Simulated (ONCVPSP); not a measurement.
## Pseudopotential generation, with input and output: Au

System: gold (Au, Z = 79), core [Xe] 4f14, reference valence 5d9 (an ion of charge +2), valence charge 11.
Method: ONCV potential, LDA (Perdew-Zunger), scalar-relativistic, made with ONCVPSP 4.0.1.

**The input**
```
# ATOM AND REFERENCE CONFIGURATION
# atsym  z   nc   nv     iexc    psfile
  Au 79.00   12    1        3      upf
#
#   n    l    f
    1    0    2.00
    2    0    2.00
    2    1    6.00
    3    0    2.00
    3    1    6.00
    3    2   10.00
    4    0    2.00
    4    1    6.00
    4    2   10.00
    4    3   14.00
    5    0    2.00
    5    1    6.00
    5    2    9.00
#
# PSEUDOPOTENTIAL AND OPTIMIZATION
# lmax
    2
#
#   l,   rc,      ep,       ncon, nbas, qcut
    0    2.35    0.30    4    7    2.40
    1    1.85    0.05    4    7    3.60
    2    2.30    0.00    4    9    6.60
#
# LOCAL POTENTIAL
# lloc, lpopt,  rc(5),   dvloc0
    4    2    1.55    2.00
#
# VANDERBILT-KLEINMAN-BYLANDER PROJECTORs
# l, nproj, debl
    0    2    1.90
    1    3    1.90
    2    3    3.30
#
# MODEL CORE CHARGE
# icmod, fcfact, rcfact
    0    0.00    0.00
#
# LOG DERIVATIVE ANALYSIS
# epsh1, epsh2, depsh
   -3.00    5.00    0.02
#
# OUTPUT GRID
# rlmax, drl
    6.00    0.01
#
# TEST CONFIGURATIONS
# ncnf
    4
# nvcnf
#   n    l    f
    2
    5    2   10.00
    6    0    1.00
#
    1
    5    2   10.00
#
    1
    5    2    8.00
#
    2
    5    2    9.00
    6    0    2.00
#
```

Run as:
```bash
oncvpsp.x < Au.dat > Au.out
```

**Output (extracts)**
```
ONCVPSP  (Optimized Norm-Conservinng Vanderbilt PSeudopotential)
scalar-relativistic version 4.0.1

#   n    l    f        energy (Ha)
    1    0    2.00    -2.9673431E+03
    2    0    2.00    -5.2425980E+02
    2    1    6.00    -4.5345784E+02
    3    0    2.00    -1.2433839E+02
    3    1    6.00    -1.0380789E+02
    3    2   10.00    -8.1854875E+01
    4    0    2.00    -2.7590533E+01
    4    1    6.00    -2.0857242E+01
    4    2   10.00    -1.2776424E+01
    4    3   14.00    -3.7987870E+00
    5    0    2.00    -4.7943490E+00
    5    1    6.00    -2.9992213E+00
    5    2    9.00    -1.0152606E+00

Reference configufation results
  iterations    23
  all-electron total energy (Ha)   -1.90002223D+04

Begin loop to  construct optimized pseudo wave functions
and semi-local pseudopoentials for all angular momenta

WARNING wellstate: moderately localized bound state found for n= 6 l=  0
WARNING scattering state with energy  0.05000000
WARNING will be used for the first projector

   Wellstate for l =  0  n =  7
     eigenvalue =   0.0500
     asymptotic potential =   0.5500
     half-point radius =  3.9305

   Wellstate for l =  0  n =  9
     eigenvalue =   1.9500
     asymptotic potential =   2.4500
     half-point radius =  4.8424

Calculating optimized projector #   1

 for l=   0

    Fraction of norm inside rc  0.166804
    Optimizing pswf for qcut=   2.40 a_B^-1,  ecut=   2.89 Ha
    Residual kinetic energy error=  3.30D-02 Ha

    Energy error per electron        Cutoff
         Ha          eV             Ha
         0.01000     0.27211        6.20
         0.00100     0.02721       19.32
         0.00010     0.00272       23.56
         0.00001     0.00027       28.03

Calculating optimized projector #   2

 for l=   0

    Fraction of norm inside rc  0.074492
    Optimizing pswf for qcut=   2.40 a_B^-1,  ecut=   2.89 Ha
    Residual kinetic energy error=  1.84D-01 Ha

    Energy error per electron        Cutoff
         Ha          eV             Ha
         0.01000     0.27211        8.79
         0.00100     0.02721       21.43
         0.00010     0.00272       26.36
         0.00001     0.00027       29.57

WARNING wellstate: moderately localized bound state found for n= 6 l=  1
WARNING scattering state with energy  0.05000000
WARNING will be used for the first projector

   Wellstate for l =  1  n =  7
     eigenvalue =   0.0500
     asymptotic potential =   0.5500
     half-point radius =  5.5306

   Wellstate for l =  1  n =  8
     eigenvalue =   1.9500
     asymptotic potential =   2.4500
     half-point radius =  3.8224

   Wellstate for l =  1  n =  8
     eigenvalue =   3.8500
     asymptotic potential =   4.3500
     half-point radius =  2.9722

Calculating optimized projector #   1

 for l=   1

    Fraction of norm inside rc  0.061473
    Optimizing pswf for qcut=   3.60 a_B^-1,  ecut=   6.47 Ha
    Residual kinetic energy error=  1.59D-02 Ha

    Energy error per electron        Cutoff
         Ha          eV             Ha
         0.01000     0.27211       10.85
         0.00100     0.02721       39.37
         0.00010     0.00272       48.06
         0.00001     0.00027       78.41

Calculating optimized projector #   2

 for l=   1

    Fraction of norm inside rc  0.083740
    Optimizing pswf for qcut=   3.60 a_B^-1,  ecut=   6.47 Ha
    Residual kinetic energy error=  2.70D-02 Ha

    Energy error per electron        Cutoff
         Ha          eV             Ha
         0.01000     0.27211        7.74
         0.00100     0.02721       49.68
         0.00010     0.00272       61.00
         0.00001     0.00027       82.87

Calculating optimized projector #   3

 for l=   1

    Fraction of norm inside rc  0.082276
    Optimizing pswf for qcut=   3.60 a_B^-1,  ecut=   6.47 Ha
    Residual kinetic energy error=  3.25D-01 Ha

    Energy error per electron        Cutoff
         Ha          eV             Ha
         0.01000     0.27211       11.68
         0.00100     0.02721       50.78
         0.00010     0.00272       79.28
         0.00001     0.00027      102.58

   Wellstate for l =  2  n =  8
     eigenvalue =   2.2847
     asymptotic potential =   2.7847
     half-point radius =  4.2393

   Wellstate for l =  2  n =  9
     eigenvalue =   5.5847
     asymptotic potential =   6.0847
     half-point radius =  3.6810

Calculating optimized projector #   1

 for l=   2

    Fraction of norm inside rc  0.901600
    Optimizing pswf for qcut=   6.60 a_B^-1,  ecut=  21.78 Ha
    Residual kinetic energy error=  1.90D-06 Ha

    Energy error per electron        Cutoff
         Ha          eV             Ha
         0.01000     0.27211       13.07
         0.00100     0.02721       16.10
         0.00010     0.00272       18.41
         0.00001     0.00027       20.28

Calculating optimized projector #   2

 for l=   2

    Fraction of norm inside rc  0.132054
    Optimizing pswf for qcut=   6.60 a_B^-1,  ecut=  21.78 Ha
    Residual kinetic energy error=  1.63D-05 Ha

    Energy error per electron        Cutoff
         Ha          eV             Ha
         0.01000     0.27211       13.85
         0.00100     0.02721       17.24
         0.00010     0.00272       19.76
         0.00001     0.00027       24.45

Calculating optimized projector #   3

 for l=   2

    Fraction of norm inside rc  0.096374
    Optimizing pswf for qcut=   6.60 a_B^-1,  ecut=  21.78 Ha
    Residual kinetic energy error=  5.38D-04 Ha

    Energy error per electron        Cutoff
         Ha          eV             Ha
         0.01000     0.27211       17.07
         0.00100     0.02721       20.95
         0.00010     0.00272       28.89
         0.00001     0.00027       67.55

Construct Vanderbilt / Kleinmman-Bylander projectors

B matrix Hermiticity error, ll=   0
   1   2   -8.8170E-05

  Orthonormal projector coefficients  6.1500E+00  2.3955E+00

B matrix Hermiticity error, ll=   1
   1   2    7.9343E-05
   1   3    1.7631E-04
   2   3   -1.1436E-04

  Orthonormal projector coefficients -3.4635E+01 -1.0093E+01  3.3408E+00

B matrix Hermiticity error, ll=   2
   1   2    2.8547E-04
   1   3   -5.1993E-04
   2   3    1.9449E-04

  Orthonormal projector coefficients -3.1304E+00 -9.9998E-01 -2.9608E-01

Pseudoatom total energy  -31.845590

Diagnostic tests using Vanderbilt-Kleinman-Bylander pseudopotentials
  1 or more projectors used as specified by nproj input data

   l    rcore       rmatch      e in        delta e   norm test  slope test

   0   2.3518714   2.4232793   0.0500000  -0.0000001   1.0001329   1.0001329
   0   2.3518714   2.4232793   1.9500000   0.0000348   1.0003271   1.0003271

   1   1.8513748   1.9075865   0.0500000   0.0000081   1.0002235   1.0002235
run_diag: lschvkbbe ERROR   2   2   1  60  1.95000001E+00  1.70500001E+00
   1   1.8513748   1.9075865   1.9500000  -0.2450000   0.2734729   0.3618500
run_diag: lschvkbbe ERROR   3   2   1  60  3.85000001E+00  3.41500001E+00
   1   1.8513748   1.9075865   3.8500000  -0.4350000   0.2107134   0.5973923

   2   2.3100407   2.3801786  -1.0152606  -0.0000022   1.0000811   1.0000878
   2   2.3100407   2.3801786   2.2847394   0.0000153   1.0002214   1.0002214
   2   2.3100407   2.3801786   5.5847394   0.0001479   1.0002901   1.0002901

 Testing for bound ghosts
   n   l    E NL Schr. Eq   E Basis Diag.   E Cutoff

   1   0       -0.853379       -0.853177     35.85

       1                       -3.033043     87.30  WARNING - GHOST(-)
   2   1       -0.544643       -0.521747     87.30

   3   2       -1.015263       -1.015254    104.12

 Testing for highly-localized positive-energy ghosts
       l    <radius>/rc     E Basis Diag.   E Cutoff

       0        0.400553        3.403032     35.85  WARNING - GHOST(+)

Test configuration 0

   n   l     f        eae           eps        diff
   1   0  2.0000-2967.34306174
   2   0  2.0000 -524.25979550
   2   1  6.0000 -453.45784256
   3   0  2.0000 -124.33839062
   3   1  6.0000 -103.80789220
   3   2 10.0000  -81.85487544
   4   0  2.0000  -27.59053290
   4   1  6.0000  -20.85724153
   4   2 10.0000  -12.77642350
   4   3 14.0000   -3.79878704
   5   0  2.0000   -4.79434899
   5   1  6.0000   -2.99922131
   5   2  9.0000   -1.01526059   -1.01526282   -2.23D-06

    Total energies and differences
      AE_ref= -1.90002223D+04  AE_tst= -1.90002223D+04  dif=  0.00D+00
      PS_ref= -3.18455900D+01  PS_tst= -3.18455900D+01  dif= -1.42D-13
      PSP excitation error=  1.42D-13

Test configuration 1

   n   l     f        eae           eps        diff
   1   0  2.0000-2966.54040975
   2   0  2.0000 -523.45867087
   2   1  6.0000 -452.65668964
   3   0  2.0000 -123.53758367
   3   1  6.0000 -103.00708855
   3   2 10.0000  -81.05410526
   4   0  2.0000  -26.78981932
   4   1  6.0000  -20.05656294
   4   2 10.0000  -11.97583221
   4   3 14.0000   -2.99849556
   5   0  2.0000   -3.99759300
   5   1  6.0000   -2.20721679
   5   2 10.0000   -0.26154473   -0.26161207   -6.73D-05
   6   0  1.0000   -0.22381113   -0.22599252   -2.18D-03

    Total energies and differences
      AE_ref= -1.90002223D+04  AE_tst= -1.90013717D+04  dif= -1.15D+00
      PS_ref= -3.18455900D+01  PS_tst= -3.29974740D+01  dif= -1.15D+00
      PSP excitation error=  2.54D-03

Test configuration 2

   n   l     f        eae           eps        diff
   1   0  2.0000-2966.85533361
   2   0  2.0000 -523.77071946
   2   1  6.0000 -452.96881001
   3   0  2.0000 -123.85042650
   3   1  6.0000 -103.31993427
   3   2 10.0000  -81.36666109
   4   0  2.0000  -27.10313933
   4   1  6.0000  -20.36989216
   4   2 10.0000  -12.28909690
   4   3 14.0000   -3.31187214
   5   0  2.0000   -4.31248746
   5   1  6.0000   -2.52368121
   5   2 10.0000   -0.57402831   -0.57411580   -8.75D-05

    Total energies and differences
      AE_ref= -1.90002223D+04  AE_tst= -1.90010125D+04  dif= -7.90D-01
      PS_ref= -3.18455900D+01  PS_tst= -3.26358761D+01  dif= -7.90D-01
      PSP excitation error=  1.47D-04

Test configuration 3

   n   l     f        eae           eps        diff
   1   0  2.0000-2967.89357915
   2   0  2.0000 -524.81209096
   2   1  6.0000 -454.01012401
   3   0  2.0000 -124.88810369
   3   1  6.0000 -104.35759648
   3   2 10.0000  -82.40508686
   4   0  2.0000  -28.13865362
   4   1  6.0000  -21.40521276
   4   2 10.0000  -13.32426670
   4   3 14.0000   -4.34576778
   5   0  2.0000   -5.33170839
   5   1  6.0000   -3.52716425
   5   2  8.0000   -1.50366581   -1.50370865   -4.28D-05

    Total energies and differences
      AE_ref= -1.90002223D+04  AE_tst= -1.89989667D+04  dif=  1.26D+00
      PS_ref= -3.18455900D+01  PS_tst= -3.05896523D+01  dif=  1.26D+00
      PSP excitation error= -3.16D-04

Test configuration 4

   n   l     f        eae           eps        diff
   1   0  2.0000-2966.64794232
   2   0  2.0000 -523.57059959
   2   1  6.0000 -452.76848543
   3   0  2.0000 -123.64820351
   3   1  6.0000 -103.11770094
   3   2 10.0000  -81.16518098
   4   0  2.0000  -26.89979066
   4   1  6.0000  -20.16652649
   4   2 10.0000  -12.08589240
   4   3 14.0000   -3.10824786
   5   0  2.0000   -4.10304915
   5   1  6.0000   -2.30680771
   5   2  9.0000   -0.33655375   -0.33636982    1.84D-04
   6   0  2.0000   -0.25586762   -0.25805109   -2.18D-03

    Total energies and differences
      AE_ref= -1.90002223D+04  AE_tst= -1.90013128D+04  dif= -1.09D+00
      PS_ref= -3.18455900D+01  PS_tst= -3.29409535D+01  dif= -1.10D+00
      PSP excitation error=  4.87D-03
```

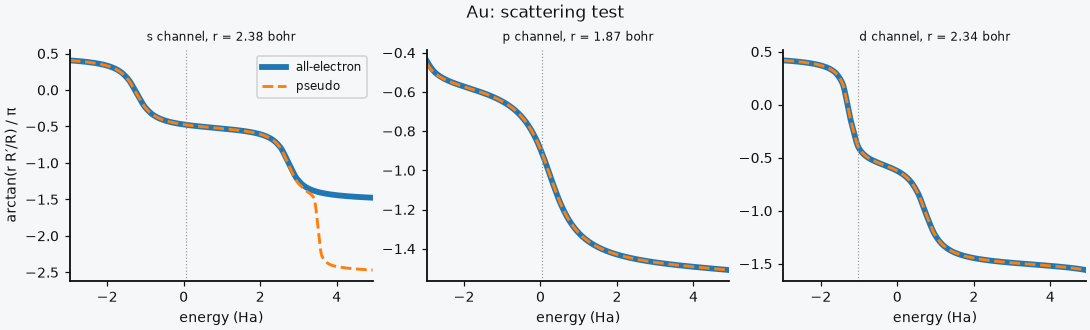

Unwrapped phase arctan(r R′/R) in units of π against energy, all-electron (solid) and pseudo (dashed); the pseudo phase is matched to the all-electron one at the reference energy. Here R(r) is the radial function. A near-vertical step is a level narrower than the spacing of the points behind the curves. The dotted line marks the reference energy of the channel. Not drawn: f: not judged.

- Range over which the phases agree within 0.05 rad: s: up to about 2.6 Ha; p: over the whole range drawn; d: over the whole range drawn.
- Ghost states: Going away from the reference energies, the phases part by more than π/2 in: s at about 3.5 Ha (above its reference energy, pseudo phase lower, at the flagged ghost). Such a step is either a state that only one of the two atoms has or an ordinary level shifted in energy. The separate test gives: GHOST(-) flagged for p at -82.5 eV; GHOST(+) flagged for s at 92.6 eV. The bound ghosts lie below the range of the plot.

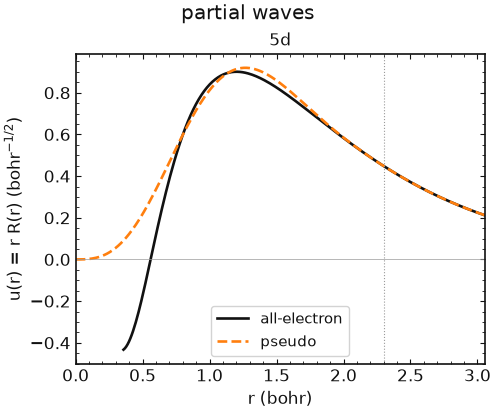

Pseudo-waves (dashed) against the all-electron radial functions (solid). Dotted lines mark the matching radii. The innermost oscillations of some all-electron curves aren't drawn. Pseudo-waves: 5d has no node.

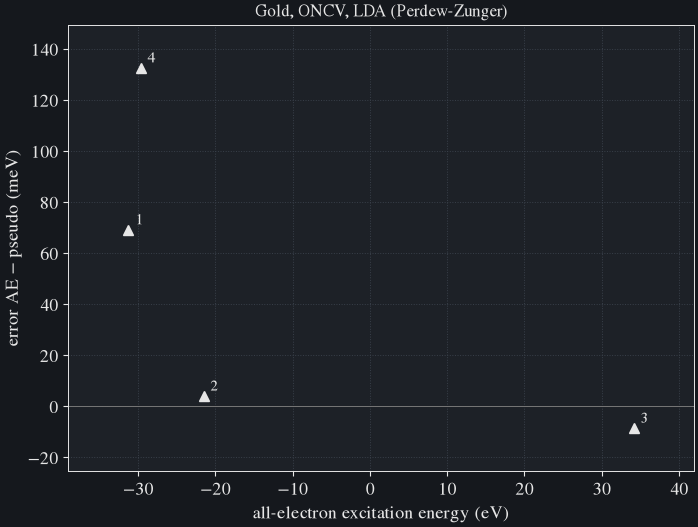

Errors, all-electron minus pseudo, of the energies of valence configurations relative to the unpolarised reference 5d9. Points: 1 = 5d10 6s1; 2 = 5d10; 3 = 5d8; 4 = 5d9 6s2.

- Worst configuration: 5d9 6s2 (neutral): the error is +133 meV on an all-electron energy of -29.67 eV relative to the reference, or 0.45 %.
- Errors in meV: 5d10 6s1: +69; 5d10: +4.0; 5d8: -8.6; 5d9 6s2: +133. The potential isn't sound: its ghost test gives GHOST(-) flagged for p at -82.5 eV; GHOST(+) flagged for s at 92.6 eV.

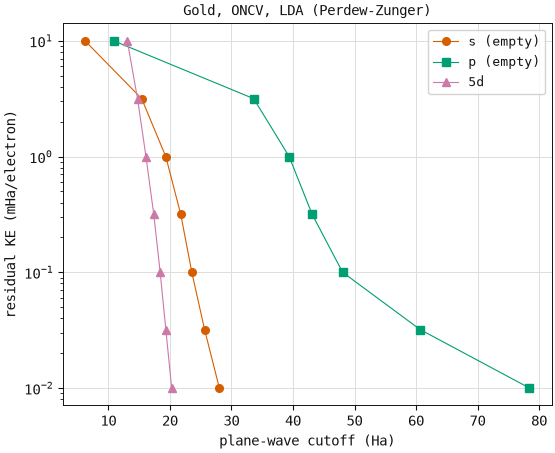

Residual kinetic energy of the pseudo-waves (the first of each channel, and further valence shells) beyond the plane-wave cutoff, as the generator prints it.

- Cutoffs for 1 mHa per electron: p (empty): 39 Ha; s (empty): 19 Ha; 5d: 16 Ha.
- Hardest wave at 1 mHa per electron: p (empty), with rc = 1.85 bohr and qcut = 3.6 1/bohr. The optimisation minimises, but can't always remove, the kinetic energy above qcut²/2 = 6.5 Ha, and a larger rc would as a rule soften the wave at some cost in transferability.
- Cutoffs for the occupied states: 16 Ha for 1 mHa and 18 Ha for 0.1 mHa per electron. The first is set by 5d.

**Key numbers**

- outcome: generated, with a ghost state
- cutoffs needed: 16 Ha and 18 Ha (the cutoffs at which the residual kinetic energy of the hardest occupied pseudo-wave falls to 1 and 0.1 mHa per electron); the channels without a valence shell are harder: p needs 39 Ha for 1 mHa
- ghost test: GHOST(-) flagged for p at -82.5 eV; GHOST(+) flagged for s at 92.6 eV
- largest excitation error: +133 meV (all-electron minus pseudo) for 5d9 6s2, out of 4 test configurations
- clearest signs, in the scattering phases, of states that the all-electron atom lacks: s near 3.4 Ha
- range over which the phases arctan(r R′/R) at the test radius agree within 0.05 rad (a looser test near the poles than one of phase shifts): s: up to about 2.6 Ha; p: over the whole range computed; d: over the whole range computed; f: not judged, local potential alone
- hardware: 1 CPU thread, shared host
- wall time: 4.3 s

**Notes**

The potential has a bound ghost state, so it can't be used as it stands. Warnings of the program, in the generation or the tests: wellstate: moderately localized bound state found for n= 6 l= 0; wellstate: moderately localized bound state found for n= 6 l= 1.
